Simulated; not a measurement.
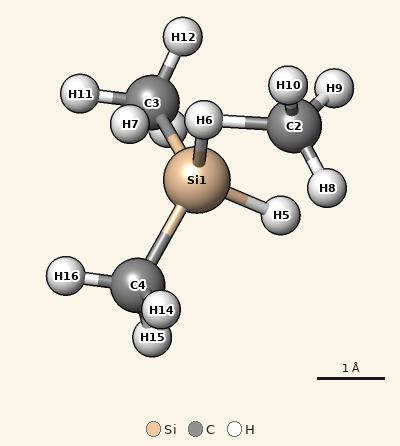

Figure 1. The starting structure (ball-and-stick view, seen at a tilt; atoms are numbered from 1 in the order of the input).

# Molecular dynamics of C3H12Si (part 1 of 3)

System: C3H12Si.
Method: UKS PBE0/def2-mTZVP.

It belongs to a series of runs on one base structure; here: dynamics from the highest image of the converged band. Figures and captions count atoms from 1; the log counts them from 0 in places.

### Input
```yaml
crystal:
  periodic: [false, false, false]
  atoms:
    - { symbol: Si, position_ang: [0.01376, 0.002829, -0.311062] }
    - { symbol: C, position_ang: [-1.073655, 1.012675, 1.303478] }
    - { symbol: C, position_ang: [-0.579575, -1.701437, -0.818039] }
    - { symbol: C, position_ang: [1.739589, 0.611142, -0.719739] }
    - { symbol: H, position_ang: [-0.850717, 0.907115, -1.178313] }
    - { symbol: H, position_ang: [-0.112119, 0.055757, 1.350095] }
    - { symbol: H, position_ang: [0.68353, -0.727818, 1.143075] }
    - { symbol: H, position_ang: [-0.820733, 2.03734, 1.03265] }
    - { symbol: H, position_ang: [-2.082428, 0.767481, 0.972734] }
    - { symbol: H, position_ang: [-1.044274, 0.931603, 2.398929] }
    - { symbol: H, position_ang: [0.183633, -2.46478, -0.658831] }
    - { symbol: H, position_ang: [-1.460156, -1.990358, -0.236831] }
    - { symbol: H, position_ang: [-0.874772, -1.694832, -1.87128] }
    - { symbol: H, position_ang: [2.009156, 1.458326, -0.082232] }
    - { symbol: H, position_ang: [1.777051, 0.959728, -1.755807] }
    - { symbol: H, position_ang: [2.491912, -0.164671, -0.568827] }
magnetization:
  spin_polarized: true
basis:
  gaussian: { orbitals: def2-mTZVP }
hamiltonian:
  xc: pbe0
md:
  timestep: 0.5
  n_steps: 200
  ensemble: nve
  temperature: 300.0
  initial_velocities: maxwell_boltzmann
  seed: 10790
```

Run on 4 threads of Arm Neoverse N1, 16 GiB of memory available, shared host.

Launched with:
```bash
dft run input.yaml --threads 4 --pin off --max-ram 5120MiB --backend cpu --events-out ev --progress --plain --runs-dir out
```

### Output
```
Engine: dft, aarch64-unknown-linux-gnu
Functional definition: PBE0
  parameter a = 0.25
  parameter kappa = 0.804
  parameter beta = 0.06672455060314922
  exchange = (1 - a)*pbe_x(kappa = kappa, mu = beta*pi^2/3) + a*exact_x
  correlation = pbe_c(beta = beta)
1222 factors; integrals over basis functions are off by at most 6.7e-4 eV
mean field evaluation 1: about -11161.3345 eV, gradient 5.5e1 eV
mean field evaluation 2: about -11156.9629 eV, gradient 5.8e1 eV
mean field evaluation 4: about -11174.7235 eV, gradient 1.8e0 eV
mean field evaluation 8: about -11174.8031 eV, gradient 7.0e-2 eV
mean field evaluation 16: about -11174.8031 eV, gradient 4.3e-5 eV
mean field -11174.80308521 eV, -410.6664388280 hartree, gradient 4.3e-5 eV, S^2 0.000000; 0 other end points of the search recorded, 0 dependent functions left out
the calculation of the forces begins
reference -11174.80312266 eV, -410.6664402040 hartree; 22, 22 occupied and 93, 93 virtual orbitals, 1222 factors
md step     0: t =     0.00 fs  T =   300.0 K  F+E_penalty+E_count = -11174.80308521 eV  E_kin = 0.542892 eV  conserved = -11174.26019322 eV  (28 SCF iters)
these checks for a lower state are left out or cut short: starts, cluster_reference, orbital_swaps, neighbouring_geometries, increment
1222 factors; integrals over basis functions are off by at most 6.8e-4 eV
mean field -11174.78970501 eV, -410.6659471144 hartree, gradient 1.3e-5 eV, S^2 0.000000; 0 other end points of the search recorded, 0 dependent functions left out
the calculation of the forces begins
reference -11174.78974246 eV, -410.6659484909 hartree; 22, 22 occupied and 93, 93 virtual orbitals, 1222 factors
md step     1: t =     0.50 fs  T =   292.7 K  F+E_penalty+E_count = -11174.78970501 eV  E_kin = 0.529735 eV  conserved = -11174.25997022 eV  (30 SCF iters)
[... from here on the SCF iterations and repeated set-up lines of each step are left out, up to the last step ...]
md step     2: t =     1.00 fs  T =   272.8 K  F+E_penalty+E_count = -11174.75307450 eV  E_kin = 0.493737 eV  conserved = -11174.25933737 eV  (30 SCF iters)
md step     3: t =     1.50 fs  T =   245.7 K  F+E_penalty+E_count = -11174.70314516 eV  E_kin = 0.444651 eV  conserved = -11174.25849442 eV  (29 SCF iters)
md step     4: t =     2.00 fs  T =   218.5 K  F+E_penalty+E_count = -11174.65309988 eV  E_kin = 0.395368 eV  conserved = -11174.25773148 eV  (26 SCF iters)
md step     5: t =     2.50 fs  T =   197.6 K  F+E_penalty+E_count = -11174.61484343 eV  E_kin = 0.357525 eV  conserved = -11174.25731843 eV  (26 SCF iters)
md step     6: t =     3.00 fs  T =   186.5 K  F+E_penalty+E_count = -11174.59484845 eV  E_kin = 0.337468 eV  conserved = -11174.25738053 eV  (26 SCF iters)
md step     7: t =     3.50 fs  T =   184.8 K  F+E_penalty+E_count = -11174.59222082 eV  E_kin = 0.334379 eV  conserved = -11174.25784183 eV  (26 SCF iters)
md step     8: t =     4.00 fs  T =   188.6 K  F+E_penalty+E_count = -11174.59982604 eV  E_kin = 0.341348 eV  conserved = -11174.25847847 eV  (26 SCF iters)
md step     9: t =     4.50 fs  T =   192.7 K  F+E_penalty+E_count = -11174.60769958 eV  E_kin = 0.348662 eV  conserved = -11174.25903803 eV  (31 SCF iters)
md step    10: t =     5.00 fs  T =   192.1 K  F+E_penalty+E_count = -11174.60698239 eV  E_kin = 0.347646 eV  conserved = -11174.25933680 eV  (31 SCF iters)
md step    11: t =     5.50 fs  T =   184.3 K  F+E_penalty+E_count = -11174.59287337 eV  E_kin = 0.333579 eV  conserved = -11174.25929468 eV  (30 SCF iters)
md step    12: t =     6.00 fs  T =   169.7 K  F+E_penalty+E_count = -11174.56598237 eV  E_kin = 0.307057 eV  conserved = -11174.25892523 eV  (31 SCF iters)
md step    13: t =     6.50 fs  T =   151.3 K  F+E_penalty+E_count = -11174.53215089 eV  E_kin = 0.273831 eV  conserved = -11174.25831956 eV  (31 SCF iters)
md step    14: t =     7.00 fs  T =   134.5 K  F+E_penalty+E_count = -11174.50097775 eV  E_kin = 0.243342 eV  conserved = -11174.25763526 eV  (26 SCF iters)
md step    15: t =     7.50 fs  T =   125.0 K  F+E_penalty+E_count = -11174.48327039 eV  E_kin = 0.226196 eV  conserved = -11174.25707430 eV  (27 SCF iters)
md step    16: t =     8.00 fs  T =   127.7 K  F+E_penalty+E_count = -11174.48784501 eV  E_kin = 0.231017 eV  conserved = -11174.25682763 eV  (27 SCF iters)
md step    17: t =     8.50 fs  T =   144.5 K  F+E_penalty+E_count = -11174.51857437 eV  E_kin = 0.261579 eV  conserved = -11174.25699545 eV  (27 SCF iters)
md step    18: t =     9.00 fs  T =   174.3 K  F+E_penalty+E_count = -11174.57288747 eV  E_kin = 0.315356 eV  conserved = -11174.25753148 eV  (30 SCF iters)
md step    19: t =     9.50 fs  T =   212.4 K  F+E_penalty+E_count = -11174.64254151 eV  E_kin = 0.384286 eV  conserved = -11174.25825559 eV  (29 SCF iters)
md step    20: t =    10.00 fs  T =   252.8 K  F+E_penalty+E_count = -11174.71645830 eV  E_kin = 0.457523 eV  conserved = -11174.25893496 eV  (30 SCF iters)
md step    21: t =    10.50 fs  T =   290.1 K  F+E_penalty+E_count = -11174.78439865 eV  E_kin = 0.525011 eV  conserved = -11174.25938811 eV  (30 SCF iters)
md step    22: t =    11.00 fs  T =   320.7 K  F+E_penalty+E_count = -11174.83988242 eV  E_kin = 0.580318 eV  conserved = -11174.25956479 eV  (29 SCF iters)
md step    23: t =    11.50 fs  T =   343.5 K  F+E_penalty+E_count = -11174.88111256 eV  E_kin = 0.621540 eV  conserved = -11174.25957283 eV  (29 SCF iters)
md step    24: t =    12.00 fs  T =   359.1 K  F+E_penalty+E_count = -11174.90948877 eV  E_kin = 0.649862 eV  conserved = -11174.25962669 eV  (29 SCF iters)
md step    25: t =    12.50 fs  T =   368.4 K  F+E_penalty+E_count = -11174.92655631 eV  E_kin = 0.666677 eV  conserved = -11174.25987941 eV  (29 SCF iters)
md step    26: t =    13.00 fs  T =   371.2 K  F+E_penalty+E_count = -11174.93193354 eV  E_kin = 0.671759 eV  conserved = -11174.26017416 eV  (29 SCF iters)
md step    27: t =    13.50 fs  T =   367.9 K  F+E_penalty+E_count = -11174.92570529 eV  E_kin = 0.665755 eV  conserved = -11174.25995063 eV  (29 SCF iters)
md step    28: t =    14.00 fs  T =   363.3 K  F+E_penalty+E_count = -11174.91612157 eV  E_kin = 0.657426 eV  conserved = -11174.25869527 eV  (29 SCF iters)
md step    29: t =    14.50 fs  T =   369.5 K  F+E_penalty+E_count = -11174.92558828 eV  E_kin = 0.668694 eV  conserved = -11174.25689448 eV  (29 SCF iters)
md step    30: t =    15.00 fs  T =   401.1 K  F+E_penalty+E_count = -11174.98210280 eV  E_kin = 0.725888 eV  conserved = -11174.25621457 eV  (29 SCF iters)
md step    31: t =    15.50 fs  T =   462.8 K  F+E_penalty+E_count = -11175.09532801 eV  E_kin = 0.837525 eV  conserved = -11174.25780264 eV  (29 SCF iters)
md step    32: t =    16.00 fs  T =   541.8 K  F+E_penalty+E_count = -11175.24108098 eV  E_kin = 0.980407 eV  conserved = -11174.26067421 eV  (29 SCF iters)
md step    33: t =    16.50 fs  T =   614.9 K  F+E_penalty+E_count = -11175.37543206 eV  E_kin = 1.112658 eV  conserved = -11174.26277357 eV  (29 SCF iters)
md step    34: t =    17.00 fs  T =   663.9 K  F+E_penalty+E_count = -11175.46440442 eV  E_kin = 1.201367 eV  conserved = -11174.26303779 eV  (29 SCF iters)
md step    35: t =    17.50 fs  T =   684.7 K  F+E_penalty+E_count = -11175.50083178 eV  E_kin = 1.239031 eV  conserved = -11174.26180104 eV  (29 SCF iters)
md step    36: t =    18.00 fs  T =   685.8 K  F+E_penalty+E_count = -11175.50093871 eV  E_kin = 1.240976 eV  conserved = -11174.25996261 eV  (29 SCF iters)
md step    37: t =    18.50 fs  T =   681.4 K  F+E_penalty+E_count = -11175.49139797 eV  E_kin = 1.233098 eV  conserved = -11174.25829975 eV  (29 SCF iters)
md step    38: t =    19.00 fs  T =   685.2 K  F+E_penalty+E_count = -11175.49725219 eV  E_kin = 1.239997 eV  conserved = -11174.25725558 eV  (29 SCF iters)
md step    39: t =    19.50 fs  T =   706.0 K  F+E_penalty+E_count = -11175.53460352 eV  E_kin = 1.277647 eV  conserved = -11174.25695658 eV  (27 SCF iters)
md step    40: t =    20.00 fs  T =   746.5 K  F+E_penalty+E_count = -11175.60822651 eV  E_kin = 1.350936 eV  conserved = -11174.25729027 eV  (29 SCF iters)
md step    41: t =    20.50 fs  T =   804.0 K  F+E_penalty+E_count = -11175.71302784 eV  E_kin = 1.455018 eV  conserved = -11174.25800979 eV  (29 SCF iters)
md step    42: t =    21.00 fs  T =   872.5 K  F+E_penalty+E_count = -11175.83773229 eV  E_kin = 1.578878 eV  conserved = -11174.25885466 eV  (29 SCF iters)
md step    43: t =    21.50 fs  T =   944.5 K  F+E_penalty+E_count = -11175.96893310 eV  E_kin = 1.709286 eV  conserved = -11174.25964707 eV  (29 SCF iters)
md step    44: t =    22.00 fs  T =  1013.3 K  F+E_penalty+E_count = -11176.09399741 eV  E_kin = 1.833669 eV  conserved = -11174.26032845 eV  (29 SCF iters)
md step    45: t =    22.50 fs  T =  1072.8 K  F+E_penalty+E_count = -11176.20222498 eV  E_kin = 1.941305 eV  conserved = -11174.26091999 eV  (29 SCF iters)
md step    46: t =    23.00 fs  T =  1118.1 K  F+E_penalty+E_count = -11176.28484124 eV  E_kin = 2.023435 eV  conserved = -11174.26140592 eV  (29 SCF iters)
md step    47: t =    23.50 fs  T =  1146.1 K  F+E_penalty+E_count = -11176.33555924 eV  E_kin = 2.073979 eV  conserved = -11174.26158045 eV  (29 SCF iters)
md step    48: t =    24.00 fs  T =  1156.5 K  F+E_penalty+E_count = -11176.35381017 eV  E_kin = 2.092789 eV  conserved = -11174.26102142 eV  (28 SCF iters)
md step    49: t =    24.50 fs  T =  1155.6 K  F+E_penalty+E_count = -11176.35060927 eV  E_kin = 2.091163 eV  conserved = -11174.25944671 eV  (29 SCF iters)
md step    50: t =    25.00 fs  T =  1157.2 K  F+E_penalty+E_count = -11176.35154400 eV  E_kin = 2.094148 eV  conserved = -11174.25739635 eV  (29 SCF iters)
md step    51: t =    25.50 fs  T =  1177.8 K  F+E_penalty+E_count = -11176.38769663 eV  E_kin = 2.131366 eV  conserved = -11174.25633067 eV  (29 SCF iters)
md step    52: t =    26.00 fs  T =  1225.2 K  F+E_penalty+E_count = -11176.47447694 eV  E_kin = 2.217160 eV  conserved = -11174.25731661 eV  (29 SCF iters)
md step    53: t =    26.50 fs  T =  1291.5 K  F+E_penalty+E_count = -11176.59688580 eV  E_kin = 2.337196 eV  conserved = -11174.25968997 eV  (29 SCF iters)
md step    54: t =    27.00 fs  T =  1357.9 K  F+E_penalty+E_count = -11176.71895162 eV  E_kin = 2.457224 eV  conserved = -11174.26172716 eV  (29 SCF iters)
md step    55: t =    27.50 fs  T =  1407.0 K  F+E_penalty+E_count = -11176.80845129 eV  E_kin = 2.546121 eV  conserved = -11174.26232987 eV  (29 SCF iters)
md step    56: t =    28.00 fs  T =  1432.5 K  F+E_penalty+E_count = -11176.85382141 eV  E_kin = 2.592249 eV  conserved = -11174.26157255 eV  (29 SCF iters)
md step    57: t =    28.50 fs  T =  1439.1 K  F+E_penalty+E_count = -11176.86432462 eV  E_kin = 2.604185 eV  conserved = -11174.26013932 eV  (29 SCF iters)
md step    58: t =    29.00 fs  T =  1437.7 K  F+E_penalty+E_count = -11176.86042901 eV  E_kin = 2.601708 eV  conserved = -11174.25872092 eV  (27 SCF iters)
md step    59: t =    29.50 fs  T =  1439.8 K  F+E_penalty+E_count = -11176.86327032 eV  E_kin = 2.605504 eV  conserved = -11174.25776615 eV  (28 SCF iters)
md step    60: t =    30.00 fs  T =  1453.3 K  F+E_penalty+E_count = -11176.88745082 eV  E_kin = 2.630003 eV  conserved = -11174.25744799 eV  (28 SCF iters)
md step    61: t =    30.50 fs  T =  1481.1 K  F+E_penalty+E_count = -11176.93804594 eV  E_kin = 2.680339 eV  conserved = -11174.25770695 eV  (29 SCF iters)
md step    62: t =    31.00 fs  T =  1521.3 K  F+E_penalty+E_count = -11177.01127043 eV  E_kin = 2.752935 eV  conserved = -11174.25833577 eV  (29 SCF iters)
md step    63: t =    31.50 fs  T =  1568.5 K  F+E_penalty+E_count = -11177.09751905 eV  E_kin = 2.838428 eV  conserved = -11174.25909076 eV  (29 SCF iters)
md step    64: t =    32.00 fs  T =  1616.5 K  F+E_penalty+E_count = -11177.18508169 eV  E_kin = 2.925291 eV  conserved = -11174.25979096 eV  (30 SCF iters)
md step    65: t =    32.50 fs  T =  1659.3 K  F+E_penalty+E_count = -11177.26301672 eV  E_kin = 3.002653 eV  conserved = -11174.26036341 eV  (29 SCF iters)
md step    66: t =    33.00 fs  T =  1691.9 K  F+E_penalty+E_count = -11177.32247332 eV  E_kin = 3.061656 eV  conserved = -11174.26081709 eV  (29 SCF iters)
md step    67: t =    33.50 fs  T =  1710.7 K  F+E_penalty+E_count = -11177.35685208 eV  E_kin = 3.095707 eV  conserved = -11174.26114494 eV  (29 SCF iters)
md step    68: t =    34.00 fs  T =  1713.6 K  F+E_penalty+E_count = -11177.36223251 eV  E_kin = 3.101038 eV  conserved = -11174.26119424 eV  (29 SCF iters)
md step    69: t =    34.50 fs  T =  1701.6 K  F+E_penalty+E_count = -11177.33984527 eV  E_kin = 3.079216 eV  conserved = -11174.26062902 eV  (29 SCF iters)
md step    70: t =    35.00 fs  T =  1680.8 K  F+E_penalty+E_count = -11177.30077730 eV  E_kin = 3.041582 eV  conserved = -11174.25919484 eV  (29 SCF iters)
md step    71: t =    35.50 fs  T =  1664.1 K  F+E_penalty+E_count = -11177.26870133 eV  E_kin = 3.011407 eV  conserved = -11174.25729477 eV  (29 SCF iters)
md step    72: t =    36.00 fs  T =  1666.9 K  F+E_penalty+E_count = -11177.27274249 eV  E_kin = 3.016545 eV  conserved = -11174.25619726 eV  (29 SCF iters)
md step    73: t =    36.50 fs  T =  1697.4 K  F+E_penalty+E_count = -11177.32877852 eV  E_kin = 3.071741 eV  conserved = -11174.25703761 eV  (29 SCF iters)
md step    74: t =    37.00 fs  T =  1748.5 K  F+E_penalty+E_count = -11177.42369572 eV  E_kin = 3.164240 eV  conserved = -11174.25945606 eV  (29 SCF iters)
md step    75: t =    37.50 fs  T =  1800.9 K  F+E_penalty+E_count = -11177.52079875 eV  E_kin = 3.258957 eV  conserved = -11174.26184186 eV  (29 SCF iters)
md step    76: t =    38.00 fs  T =  1834.7 K  F+E_penalty+E_count = -11177.58297783 eV  E_kin = 3.320097 eV  conserved = -11174.26288101 eV  (29 SCF iters)
md step    77: t =    38.50 fs  T =  1840.2 K  F+E_penalty+E_count = -11177.59251094 eV  E_kin = 3.330132 eV  conserved = -11174.26237912 eV  (27 SCF iters)
md step    78: t =    39.00 fs  T =  1820.3 K  F+E_penalty+E_count = -11177.55507061 eV  E_kin = 3.294155 eV  conserved = -11174.26091516 eV  (29 SCF iters)
md step    79: t =    39.50 fs  T =  1786.3 K  F+E_penalty+E_count = -11177.49174829 eV  E_kin = 3.232509 eV  conserved = -11174.25923956 eV  (30 SCF iters)
md step    80: t =    40.00 fs  T =  1751.6 K  F+E_penalty+E_count = -11177.42772528 eV  E_kin = 3.169791 eV  conserved = -11174.25793452 eV  (29 SCF iters)
md step    81: t =    40.50 fs  T =  1727.3 K  F+E_penalty+E_count = -11177.38309000 eV  E_kin = 3.125794 eV  conserved = -11174.25729558 eV  (29 SCF iters)
md step    82: t =    41.00 fs  T =  1718.9 K  F+E_penalty+E_count = -11177.36797438 eV  E_kin = 3.110653 eV  conserved = -11174.25732091 eV  (28 SCF iters)
md step    83: t =    41.50 fs  T =  1726.6 K  F+E_penalty+E_count = -11177.38229435 eV  E_kin = 3.124503 eV  conserved = -11174.25779132 eV  (28 SCF iters)
md step    84: t =    42.00 fs  T =  1746.5 K  F+E_penalty+E_count = -11177.41891078 eV  E_kin = 3.160493 eV  conserved = -11174.25841747 eV  (28 SCF iters)
md step    85: t =    42.50 fs  T =  1773.3 K  F+E_penalty+E_count = -11177.46800082 eV  E_kin = 3.209020 eV  conserved = -11174.25898093 eV  (28 SCF iters)
md step    86: t =    43.00 fs  T =  1802.1 K  F+E_penalty+E_count = -11177.52048585 eV  E_kin = 3.261081 eV  conserved = -11174.25940442 eV  (29 SCF iters)
md step    87: t =    43.50 fs  T =  1828.9 K  F+E_penalty+E_count = -11177.56940028 eV  E_kin = 3.309663 eV  conserved = -11174.25973712 eV  (28 SCF iters)
```

Cost: the PBE0/def2-mTZVP dynamics run behind this (16 atoms in its input) took 13 min (wall time) on 4 threads of Arm Neoverse N1. The machine was shared with other jobs. The program was a development build.
